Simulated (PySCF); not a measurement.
# USVWN5/STO-3G run of BN (boron nitride)

Aim: the energy change on altering one bond length of BN (boron nitride) at USVWN5/STO-3G, from 2 runs. 

The results are computed with PySCF 2.14.0.

**1. The system as given**

BN has 2 atoms, charge 0, and is taken as a triplet. SMILES: `B#N`. Geometry: relaxed at PBE0-D4/def2-TZVP.

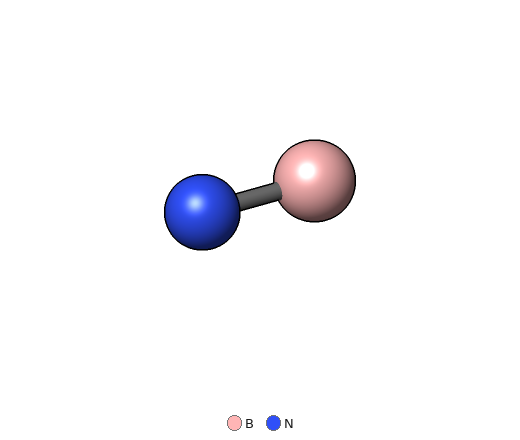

The structure, seen from a chosen angle (boron pink, nitrogen blue).

**2. A single-point energy at USVWN5/STO-3G**

Input file start.xyz:

```xyz
2
BN
B      0.000000     0.000000    -0.023520
N      0.000000     0.000000     1.291950
```

Input file job.py:

```python
# boron nitride
from pyscf import gto, dft

mol = gto.M(
    atom='start.xyz',
    max_memory=1860,
    verbose=4,
    basis='sto-3g',
    spin=2,
)

mf = dft.UKS(mol)
mf.xc = 'svwn'
mf.conv_tol = 1e-10
mf.grids.level = 5
mf.kernel()
if not mf.converged:
    mf = mf.newton().run(mf.mo_coeff, mf.mo_occ)

energy = mf.e_tot
print('Final energy', energy)
```

The run is started by

```console
$ OMP_NUM_THREADS=1 python job.py
```

Standard output:

```text
PySCF version 2.14.0

[INPUT] num. atoms = 2
[INPUT] num. electrons = 12
[INPUT] charge = 0
[INPUT] spin (= nelec alpha-beta = 2S) = 2
[INPUT] symmetry False subgroup None
[INPUT] Mole.unit = angstrom
[INPUT] Symbol           X                Y                Z      unit          X                Y                Z       unit  Magmom
[INPUT]  1 B      0.000000000000   0.000000000000  -0.023520000000 AA    0.000000000000   0.000000000000  -0.044446358450 Bohr   0.0
[INPUT]  2 N      0.000000000000   0.000000000000   1.291950000000 AA    0.000000000000   0.000000000000   2.441431666632 Bohr   0.0

nuclear repulsion = 14.0795323209195
number of shells = 6
number of NR pGTOs = 30
number of NR cGTOs = 10
basis = sto-3g
ecp = {}

[... 35 lines left out ...]
[... the frontier-level lines of each cycle are left out ...]
[... 1 line left out ...]
[... 5 lines left out ...]
[... 4 lines left out ...]
[... 1 line left out ...]
[... 5 lines left out ...]
[... 5 lines left out ...]
[... 5 lines left out ...]
[... 5 lines left out ...]

cycle= 7 E= -77.6139460919333  delta_E= -5.42e-08  |g|= 4.45e-05  |ddm|= 0.000513


cycle= 8 E= -77.6139460935891  delta_E= -1.66e-09  |g|= 4.07e-06  |ddm|= 7.96e-05


cycle= 9 E= -77.6139460936  delta_E= -1.09e-11  |g|= 6.19e-07  |ddm|= 4.07e-06


Extra cycle  E= -77.6139460935965  delta_E= 3.45e-12  |g|= 2.33e-06  |ddm|= 3.71e-06
converged SCF energy = -77.6139460935965  <S^2> = 2.0015684  2S+1 = 3.0010454
Final energy -77.61394609359651
```

Run time: 1.1 s. Hardware: 1 thread of Arm Neoverse V2, shared host; peak memory 0.12 GiB.

**3. The distorted shape at the same level**

Input file geometry.xyz:

```xyz
2

B      0.000000     0.000000    -0.286650
N      0.000000     0.000000     1.291950
```

Input file run.py:

```python
from pyscf import gto, dft

molecule = gto.M(
    atom='geometry.xyz',
    spin=2,
    verbose=3,
    basis='sto-3g',
    max_memory=1860,
)

mf = dft.UKS(molecule)
mf.xc = 'svwn'
mf.grids.level = 5
mf.conv_tol = 1e-10
mf.kernel()
if not mf.converged:
    mf = mf.newton().run(mf.mo_coeff, mf.mo_occ)

e_tot = mf.e_tot
print(f'total energy: {e_tot:.8f} hartree')
```

The run is started by

```console
$ OMP_NUM_THREADS=1 python run.py
```

Standard output:

```text
WARN: HOMO -0.141429634949679 >= LUMO -0.19706054034688

WARN: HOMO -0.0572437307126388 >= LUMO -0.106299476267454

WARN: HOMO -0.10416773544755 >= LUMO -0.103884533133333

converged SCF energy = -77.5787235749001  <S^2> = 2.0012707  2S+1 = 3.000847
total energy: -77.57872357 hartree
```

Wall time 1.1 s (1 thread of Arm Neoverse V2, shared host); peak memory 0.12 GiB.

**4. Outcome**

Level: USVWN5/STO-3G.

| quantity | value |
| --- | --- |
| first shape: total energy | -77.61395 Eh |
| first shape: dipole moment | 1.34 D |
| first shape: HOMO energy (highest over α and β) | -4.33 eV |
| first shape: ⟨S²⟩ | 2.002 |
| distorted shape: total energy | -77.57872 Eh |
| distorted shape: dipole moment | 1.29 D |
| distorted shape: HOMO energy (highest over α and β) | -2.91 eV |
| distorted shape: LUMO energy (lowest over α and β) | -2.77 eV |
| distorted shape: ⟨S²⟩ | 2.001 |
| energy change with the B1–N2 bond stretched from 1.315 to 1.579 Å | 0.958 eV |

**Reading.** With the B1–N2 bond stretched from 1.315 to 1.579 Å the energy rises by 0.96 eV (22.1 kcal/mol). The first shape isn't relaxed at this level, so the change isn't measured from a minimum. The minimal basis adds a large error of its own.
